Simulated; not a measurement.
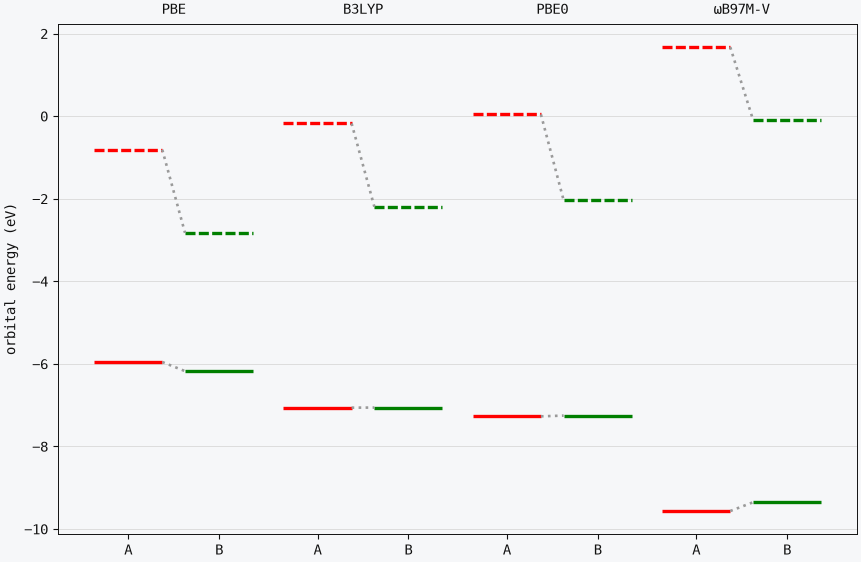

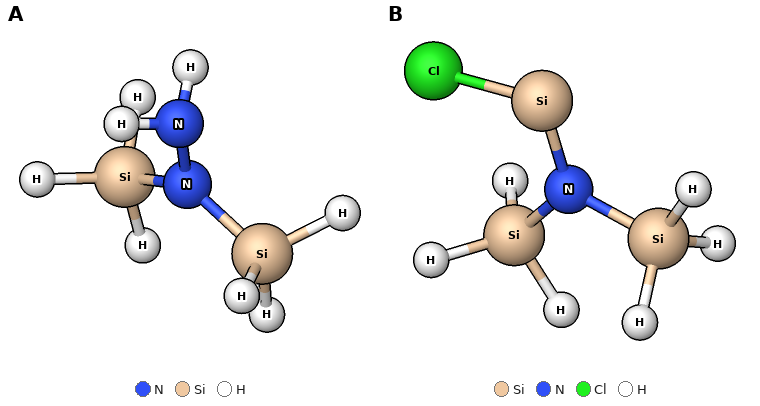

One change: A, Si₂N₂H₈ (SMILES NN([SiH3])[SiH3]), becomes B, Si₃NH₆Cl (SMILES [SiH3]N([SiH3])[Si]Cl). NH₂ on N is replaced by SiCl (bound through Si). HOMO (solid) and LUMO (dashed) computed in def2-TZVPP at PBE0-D4/def2-TZVP geometries, both minima by their frequencies, gas phase. Empty levels above zero depend strongly on the basis.

**What does the change do to HOMO and LUMO?**

PBE: the HOMO falls by 0.22 eV, the LUMO falls by 2.01 eV, and the separation goes from 5.14 to 3.35 eV. B3LYP: the HOMO hardly moves, the LUMO falls by 2.02 eV, and the separation goes from 6.88 to 4.87 eV. PBE0: the HOMO rises by 0.02 eV, the LUMO falls by 2.08 eV, and the separation goes from 7.31 to 5.22 eV. ωB97M-V: the HOMO rises by 0.21 eV, the LUMO falls by 1.75 eV, and the separation goes from 11.24 to 9.27 eV.

**Do the functionals agree on the effect?**

Not on every direction; the HOMO shift lies between −0.22 and 0.21 eV and the LUMO shift between −2.08 and −1.75 eV, while the separations themselves differ by up to 6.1 eV between functionals.

Caveats: one conformer of each flexible molecule.
